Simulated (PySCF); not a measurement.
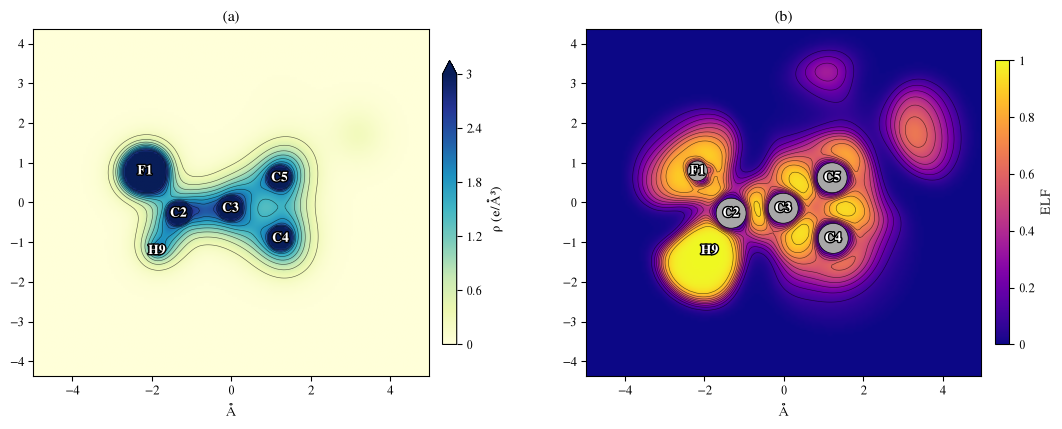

*C4H5BF3 (charge −1). (a) total electron density; (b) electron localisation function on the plane of atoms C2, C3 and C4. Grey discs cover the atomic cores in the ELF map.*

Geometry: PBE0-D3(BJ)/ma-def2-SVP.

All numbers below come from DFT single point, gas phase, functional wB97X (PySCF).

```yaml
atoms:
  - { symbol: F, position_ang: [2.5700, 0.3342, 1.4563] }
  - { symbol: C, position_ang: [2.0809, 0.0000, 0.2274] }
  - { symbol: C, position_ang: [0.8007, -0.2133, -0.0006] }
  - { symbol: C, position_ang: [-0.1608, -0.6437, -1.0253] }
  - { symbol: C, position_ang: [-0.5911, -0.3150, 0.4033] }
  - { symbol: B, position_ang: [-1.5400, 1.0029, 0.6699] }
  - { symbol: F, position_ang: [-1.3110, 1.9676, -0.3630] }
  - { symbol: F, position_ang: [-2.9077, 0.5746, 0.5913] }
  - { symbol: H, position_ang: [2.8809, -0.0628, -0.5155] }
  - { symbol: H, position_ang: [-0.4613, 0.0836, -1.7887] }
  - { symbol: H, position_ang: [-0.1109, -1.6863, -1.3664] }
  - { symbol: H, position_ang: [-0.8258, -1.1739, 1.0494] }
  - { symbol: H, position_ang: [-1.3181, 1.5067, 1.7887] }
```

Question: Describe what can be read from this map.

Answer: The plane passes through F, C and H nuclei.
C–C (1.32 Å): ρ is about 2.3 e/Å³ halfway; the ELF peaks at about 0.90 between the atoms (a short, multiple covalent bond).
C–F (1.36 Å): ρ at the midpoint is about 2.1 e/Å³, with its minimum of 1.6 e/Å³ about 0.5 Å from C; the ELF peaks at about 0.85 between the atoms; a shared but strongly polarised pair.
C–H (1.09 Å): ρ at the midpoint is about 2 e/Å³; the ELF climbs to about 1 towards the hydrogen, as it does in any bond to H; an ordinary covalent bond to hydrogen.
C–C (1.45 Å): the density is about 1.7 e/Å³ at the midpoint; the ELF peaks at about 0.90 between the atoms (localised, covalent bonding).
C–C (1.53 Å): ρ at the midpoint is about 1.5 e/Å³; the ELF peaks at about 0.85 between the atoms: a covalent bond.
The ELF also peaks beside F1, away from the bonds: lone-pair regions.

Time and hardware: the PySCF run behind this (13 atoms in its input) needed 15 s of wall time on one thread of Arm Neoverse V1, with a peak memory of 0.89 GiB. The host was shared with other jobs, which can slow a run.
